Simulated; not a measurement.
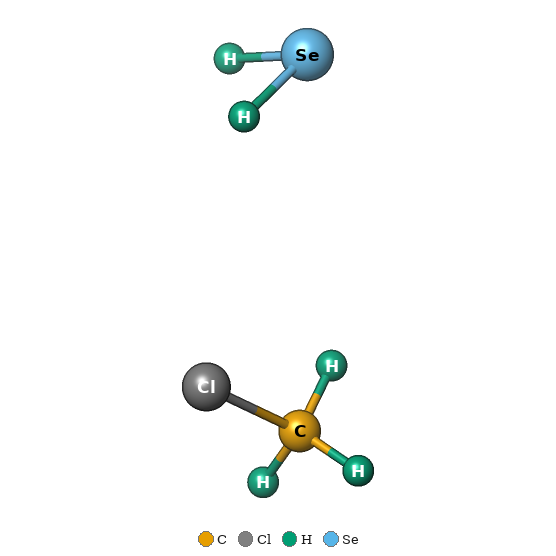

Geometry: a pair of rigid molecules at a changed separation. Level of theory: RKS PBE-D4/def2-TZVPPD.

What does the calculation give?

The species is CH₅ClSe (`CCl.[SeH2]`).
- dispersion correction: −8.5 kJ/mol

Run time: the PBE-D4/def2-TZVPPD run behind this (8 atoms in its input) took 1.9 s (wall time) on 4 threads of Arm Neoverse V1. The host was shared, and the program was a development build.
